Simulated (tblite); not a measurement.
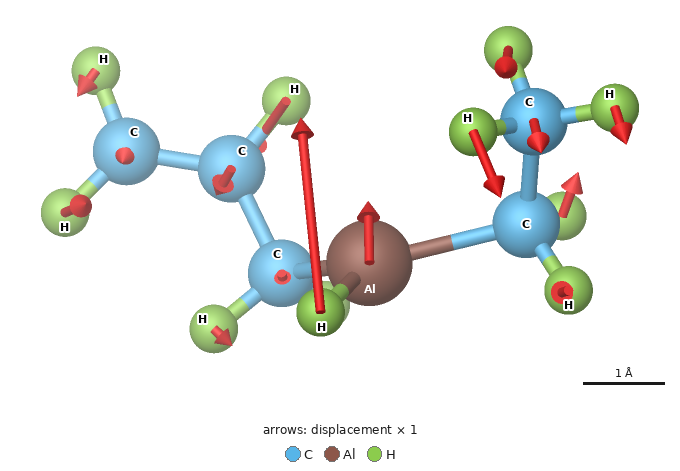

A relaxation of C5H11Al. The starting structure is drawn; red arrows show the displacements, at their true length. The two geometries are superimposed by the best rigid fit.

A ball-and-stick model, seen at a tilt.

Theory: tblite, GFN2-xTB geometry optimisation, gas phase. 

**Which element moves most?**

Hydrogen: up to 2.62 Å, against 0.89 Å for aluminium.

**What did the optimiser do to the structure, and how much energy did it gain?**

Over 180 geometry steps the energy falls by 30.6 kJ/mol. The atom that moves furthest after the best rigid fit is an H atom (2.62 Å). By element the largest moves are H 2.62 Å, Al 0.89 Å, C 0.61 Å. Among the contacts that change: Al–H 1.588 → 1.548 Å, C–H 1.101 → 1.077 Å, Al–C 1.992 → 2.015 Å, C–H 1.113 → 1.091 Å. Bond angles that change, for instance: C–C–Al 111.6° → 100.0°, Al–C–H 106.9° → 114.3°, Al–C–H 106.3° → 111.8°. Groups turn about Al–C by about 85°, Al–C by about 60°, C–C by about 35°.

The GFN2-xTB geometry optimisation behind this (17 atoms in its input) took 4.3 s of wall time on one thread of Intel Xeon at 2.5 GHz, with a peak memory of 0.18 GiB. The host was shared with other jobs.
